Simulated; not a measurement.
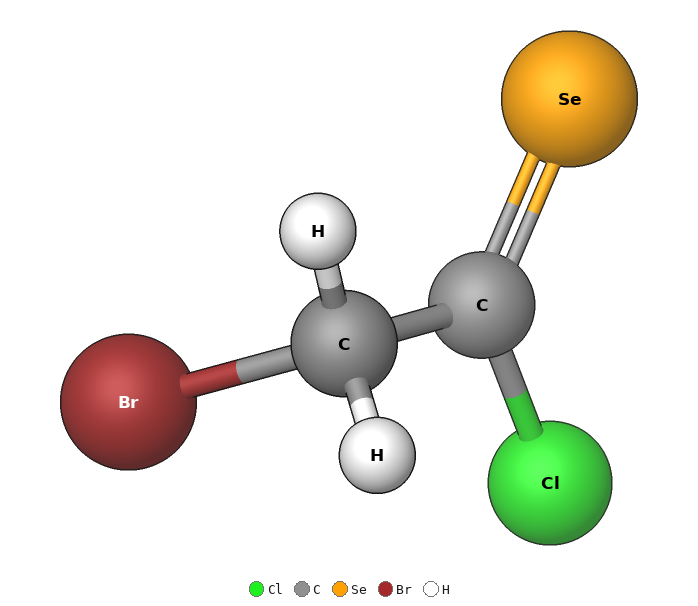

Starting geometry of the run.

Input:

```yaml
crystal:
  periodic: [false, false, false]
  atoms:
    - {symbol: Cl, position_ang: [-1.394306, -1.593475, 0.316712]}
    - {symbol: C, position_ang: [0.116363, -0.824322, 0.045321]}
    - {symbol: Se, position_ang: [1.596515, -1.707627, -0.270638]}
    - {symbol: C, position_ang: [0.052701, 0.657899, 0.139154]}
    - {symbol: Br, position_ang: [-0.940737, 1.406153, -1.361596]}
    - {symbol: H, position_ang: [1.048690, 1.085803, 0.095515]}
    - {symbol: H, position_ang: [-0.479227, 0.975569, 1.035521]}
basis:
  gaussian: {orbitals: def2-SVP}
hamiltonian: {xc: {name: BLYP}, dispersion: d3bj}
md: {timestep: 1 fs, n_steps: 30, ensemble: nvt_nose_hoover, temperature: 1500, initial_velocities: maxwell_boltzmann, seed: 154}
```

It was started with:

```sh
dft run in.yaml --threads 2 --pin off --events-out ev --progress --plain --max-ram 22528MiB --backend cpu
```

Output (its end):

```
mean field -150002.71618879 eV, -5512.4981444453 hartree, gradient 9.6e-6 eV, S^2 0.000000; 2 other end points of the search recorded, 0 dependent functions left out
the calculation of the forces begins
reference -150002.71652112 eV, -5512.4981566579 hartree; 50, 50 occupied and 70, 70 virtual orbitals, 1318 factors
md step    30: t =    30.00 fs  T =  1042.6 K  F+E_penalty+E_count = -150003.27984756 eV  E_kin = 0.673803 eV  conserved = -150002.62965086 eV  (50 SCF iters, 3 dispersion substeps)
Total energy: -150003.28017988 eV, -5512.5188707355 hartree
Atom 0 at    -1.385125    -1.681300     0.379648 Å, force    -0.633090     0.261984    -0.025609 eV/Å
Atom 1 at     0.053379    -0.719892     0.068640 Å, force     0.690851    -1.189564     1.299793 eV/Å
Atom 2 at     1.560535    -1.671534    -0.317000 Å, force    -0.300206     0.983279    -0.063117 eV/Å
Atom 3 at    -0.069207     0.727036     0.424385 Å, force    -0.373967     0.046458    -1.466363 eV/Å
Atom 4 at    -0.876378     1.380018    -1.395399 Å, force    -0.307278     0.303341     0.322844 eV/Å
Atom 5 at     0.886570     1.222659     0.282924 Å, force     0.495692     0.199400     0.611652 eV/Å
Atom 6 at    -0.719811     1.103266     1.269934 Å, force     0.427997    -0.604897    -0.679201 eV/Å
Dipole moment:    -0.019594     0.223033     0.313433 e Å
```

The calculation finished and met its thresholds.

Cost: the run behind this (7 atoms in its input) needed 78 s of wall time on 2 threads of AMD EPYC 7R13. The host was shared with other jobs. The program was a development build.
